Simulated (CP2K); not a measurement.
# 2-methoxythiophene: C 1s absorption

2-methoxythiophene (C₅H₆OS) as a free molecule: its C 1s excitations, computed by linear-response time-dependent DFT in CP2K (PBE with 45 % exact exchange, aug-cc-pVDZ basis) at a relaxed geometry; the core level is corrected by the GW2X method. Each line is drawn as a Gaussian of 0.6 eV full width. Dashed lines mark the ionisation thresholds.

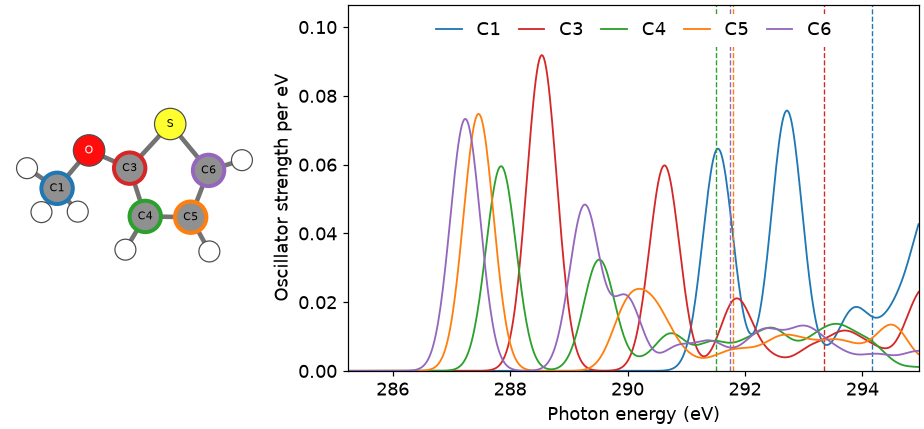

The first maxima lie at 287.2 eV for C6 (bonded to C, S and H), 287.5 eV for C5 (bonded to two C and H), 287.8 eV for C4 (bonded to two C and H), 288.5 eV for C3 (bonded to C, O and S) and 291.5 eV for C1 (bonded to O and three H). The level of C1 is the deepest: its ionisation energy, 294.2 eV, exceeds that of C4 by 2.7 eV. C 1s lines computed in this way lie anywhere from about right to 2.5 eV too high, depending on the molecule; vibrations are left out. Past the threshold the finite basis replaces the continuum by separate lines, which shouldn't be read one by one.

Measured cost: 51 s on 2 threads of Arm Neoverse V2, shared host (CP2K, core-level spectrum, PBEh(45%), all-electron, C5H6OS, 13 atoms, basis aug-cc-pVDZ).
